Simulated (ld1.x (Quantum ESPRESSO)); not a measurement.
**A PAW potential for gallium, from input to tests**

Task: generate the file, and judge it by its errors in other configurations, its logarithmic derivatives, its ghosts and its cutoff.

Method: ld1.x (Quantum ESPRESSO) 7.5, PBE, scalar-relativistic.

## 1. The atom and the settings

Typed settings, in words:

* element: gallium (Ga, Z = 31)
* type: PAW
* frozen core: [Ne]
* valence charge: 21
* reference configuration: 3s2 3p6 3d10 4s1 4p0 (charge +2)
* partial waves: 3s (bound): rcut 0.85, rcutus 0.90 bohr; 4s (bound): rcut 0.85, rcutus 0.90 bohr; 3p (bound): rcut 1.30, rcutus 1.45 bohr; 4p (bound, empty): rcut 1.30, rcutus 1.45 bohr; 3d (bound): rcut 0.60, rcutus 0.80 bohr; 3d channel at -2.55 Ry: rcut 0.60, rcutus 0.80 bohr
* local potential: all-electron potential smoothed inside 1.40 bohr (lloc = -1)
* core correction: Bessel-smoothed model core inside 0.55 bohr
* augmentation charge: BESSEL, radius 0.50 bohr

An earlier all-electron run gives the scale for the radii.

All-electron outer shells of the reference configuration (PBE, scalar-relativistic, ld1.x):

| shell | level (eV) | outermost node (bohr) | outermost maximum (bohr) |
| --- | --- | --- | --- |
| 2p | -1119.09 | – | 0.15 |
| 3s | -168.46 | 0.27 | 0.56 |
| 3p | -119.20 | 0.24 | 0.56 |
| 3d | -39.36 | – | 0.53 |
| 4s | -26.07 | 0.80 | 1.78 |
| 4p | -17.74 | 0.86 | 2.12 |
| 4f | -3.89 | – | 6.15 |

## 2. Generating the potential

Ga.in reads:

```
 &input
   title='Ga', zed=31., rel=1, dft='PBE', iswitch=3,
   config='[Ar] 3d10 4s1 4p0',
   nld=3, rlderiv=1.60, eminld=-14.0, emaxld=5.0, deld=0.04
 /
 &inputp
   pseudotype=3, lpaw=.true., tm=.true., lloc=-1, rcloc=1.40,
   nlcc=.true., new_core_ps=.true., rcore=0.55,
   which_augfun='BESSEL', rmatch_augfun=0.50,
   file_pseudopw='Ga.UPF', file_wfcaegen='ae.wfc', file_wfcncgen='nc.wfc', file_beta='beta', file_chi='chi', file_wfcusgen='us.wfc'
 /
6
3S  1  0   2.00   0.00  0.85  0.90  0.0
4S  2  0   1.00   0.00  0.85  0.90  0.0
3P  2  1   6.00   0.00  1.30  1.45  0.0
4P  3  1   0.00   0.00  1.30  1.45  0.0
3D  3  2  10.00   0.00  0.60  0.80  0.0
3D  3  2   0.00  -2.55  0.60  0.80  0.0
 &test
   configts(1)='3s2 3p6 3d10 4s1 4p0'
 /
```

The run is started by

```console
ld1.x < Ga.in > Ga.out
```

The output, Ga.out (without the banner and most projector matrices):

```text
     Program LD1 v.7.5
     --------------------------- All-electron run ----------------------------

     Ga
     scalar relativistic calculation

     atomic number is 31.00
     dft =PBE   lsd =0 sic =0 latt =0  beta=0.20 tr2=1.0E-14
     Exchange-correlation= PBE
                           (   1   4   3   4   0   0   0)
     mesh =1205 r(mesh) = 101.09016 a.u. xmin = -7.00 dx = 0.01250
     1 Ry =  13.60569312 eV, c = 137.03599908

     n l     nl                  e(Ry)          e(Ha)          e(eV)
     1 0     1S 1( 2.00)      -753.4000      -376.7000    -10250.5296
     2 0     2S 1( 2.00)       -94.2652       -47.1326     -1282.5437
     2 1     2P 1( 6.00)       -82.2514       -41.1257     -1119.0870
     3 0     3S 1( 2.00)       -12.3815        -6.1907      -168.4586
     3 1     3P 1( 6.00)        -8.7607        -4.3804      -119.1957
     3 2     3D 1(10.00)        -2.8927        -1.4464       -39.3577
     4 0     4S 1( 1.00)        -1.9161        -0.9580       -26.0693
     4 1     4P 1( 0.00)        -1.3038        -0.6519       -17.7387

     final scf error:  4.6E-15 reached in  28 iterations

     Etot =   -3885.908206 Ry,   -1942.954103 Ha,  -52870.474560 eV

     Ekin =    3952.057652 Ry,    1976.028826 Ha,   53770.483615 eV
     Encl =   -9321.864574 Ry,   -4660.932287 Ha, -126830.428733 eV
     Eh   =    1633.918007 Ry,     816.959004 Ha,   22230.586997 eV
     Exc  =    -150.019291 Ry,     -75.009646 Ha,   -2041.116438 eV

     normalization and overlap integrals

     s(1S/1S) =  1.000000  <r> =   0.0486  <r2> =    0.0032  r(max) =   0.0319
     s(2S/2S) =  1.000000  <r> =   0.2178  <r2> =    0.0560  r(max) =   0.1833
     s(2P/2P) =  1.000000  <r> =   0.1907  <r2> =    0.0446  r(max) =   0.1464
     s(3S/3S) =  1.000000  <r> =   0.6519  <r2> =    0.4908  r(max) =   0.5647
     s(3P/3P) =  1.000000  <r> =   0.6791  <r2> =    0.5439  r(max) =   0.5647
     s(3D/3D) =  1.000000  <r> =   0.7980  <r2> =    0.8242  r(max) =   0.5305
     s(4S/4S) =  1.000000  <r> =   2.0767  <r2> =    4.9124  r(max) =   1.7834
     s(4P/4P) =  1.000000  <r> =   2.5182  <r2> =    7.2622  r(max) =   2.1244

     ------------------------ End of All-electron run ------------------------

     --------------------- Generating PAW atomic setup --------------------

      Generating local potential from pseudized AE potential:
      Matching radius rcloc =   1.4000

      Local pseudo, rcloc= 1.406 Estimated cut-off energy=    11.83 Ry

      Computing core charge for nlcc:

       r > 0.55 : true rho core
      Core charge pseudized with two Bessel functions
      Integrated core pseudo-charge :   1.28
      Wfc-us  3S rcutus= 0.897  Estimated cut-off energy=    64.24 Ry
      Wfc-us  4S rcutus= 0.897  Estimated cut-off energy=   119.38 Ry
      Wfc-us  3P rcutus= 1.442  Estimated cut-off energy=    42.20 Ry
      Wfc-us  4P rcutus= 1.442  Estimated cut-off energy=    32.74 Ry
      Wfc-us  3D rcutus= 0.791  Estimated cut-off energy=   181.77 Ry
      Wfc-us  3D rcutus= 0.791  Estimated cut-off energy=   183.00 Ry

     Required augmentation: BESSEL   radius:    0.500000
     Suggested rho cutoff for augmentation: 389.93 Ry

     Estimated PAW energy = -616.166795 Ryd

     The PAW screened D coefficients
    -1.63033    -0.15751     0.00000     0.00000     0.00000     0.00000
    -0.15751    -0.10478     0.00000     0.00000     0.00000     0.00000
     0.00000     0.00000    -7.87221    -1.01276     0.00000     0.00000
     0.00000     0.00000    -1.01276     0.14544     0.00000     0.00000
     0.00000     0.00000     0.00000     0.00000    -9.64308    -6.26721
     0.00000     0.00000     0.00000     0.00000    -6.26721    -4.07358

     The PAW descreened D coefficients (US)
    -9.47407    -2.82948     0.00000     0.00000     0.00000     0.00000
    -2.82948    -1.02702     0.00000     0.00000     0.00000     0.00000
     0.00000     0.00000    14.61499     4.71553     0.00000     0.00000
     0.00000     0.00000     4.71553     0.84869     0.00000     0.00000
     0.00000     0.00000     0.00000     0.00000    -4.30423    -2.74784
     0.00000     0.00000     0.00000     0.00000    -2.74784    -1.75363

     ------------------- End of pseudopotential generation -------------------

     [... the all-electron block is printed once more ...]


     Computing logarithmic derivative in   1.60365
     Computing logarithmic derivative in   1.60365
     Computing the partial wave expansion
     R is outside the sphere for l=    0 j= 0.00
     R is outside the sphere for l=    0 j= 0.00
     R is outside the sphere for l=    1 j= 0.00
     R is outside the sphere for l=    1 j= 0.00
     R is outside the sphere for l=    2 j= 0.00
     R is outside the sphere for l=    2 j= 0.00

     ---------------------- Testing the pseudopotential ----------------------

     Ga
     scalar relativistic calculation

     atomic number is 31.00   valence charge is 21.00
     dft = SLA  PW   PBX  PBC   lsd =0 sic =0 latt =0  beta=0.20 tr2=1.0E-14
     mesh =1205 r(mesh) = 101.09016 xmin = -7.00 dx = 0.01250

     n l     nl             e AE (Ry)        e PS (Ry)    De AE-PS (Ry)
     1 0     3S   1( 2.00)      -12.38148      -12.38143       -0.00005
     2 1     3P   1( 6.00)       -8.76072       -8.76064       -0.00008
     3 2     3D   1(10.00)       -2.89274       -2.89269       -0.00005
     2 0     4S   1( 1.00)       -1.91606       -1.91605       -0.00001
     3 1     4P   1( 0.00)       -1.30377       -1.30375       -0.00002

     eps = 2.1E-16  iter =  6

     Etot =   -3885.908206 Ry,   -1942.954103 Ha,  -52870.474560 eV
     Etotps =  -616.166755 Ry,    -308.083378 Ha,   -8383.375787 eV

     Ekin =     569.933088 Ry,     284.966544 Ha,    7754.334694 eV
     Encl =   -1458.177243 Ry,    -729.088621 Ha,  -19839.512086 eV
     Ehrt =     422.096889 Ry,     211.048445 Ha,    5742.920741 eV
     Ecxc =    -150.019489 Ry,     -75.009745 Ha,   -2041.119136 eV
     (Ecc =      -3.437031 Ry,      -1.718515 Ha,     -46.763185 eV)

     ---------------------- End of pseudopotential test ----------------------
```

Wall time 1.6 s (1 thread of Neoverse-V2, shared host). (Generation and the later configuration tests together.)

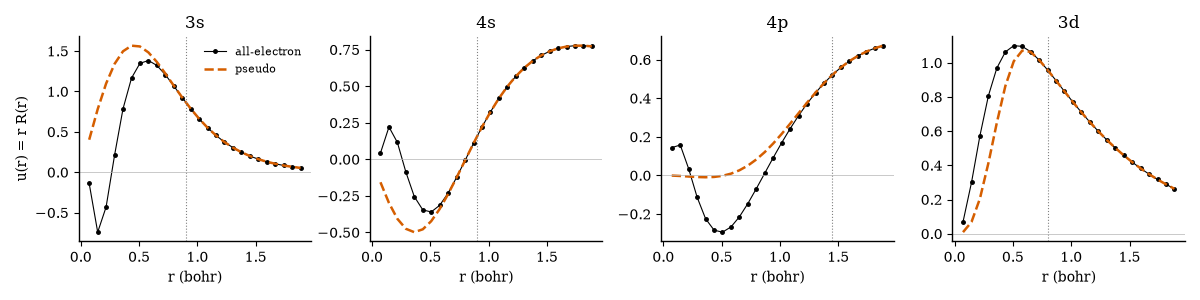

All-electron and pseudo partial waves (3s, 4s, 4p, 3d), with the matching radii dotted. The curves join 26 sampled radii, too few to resolve the innermost nodes.

[end of part 1 of 2]
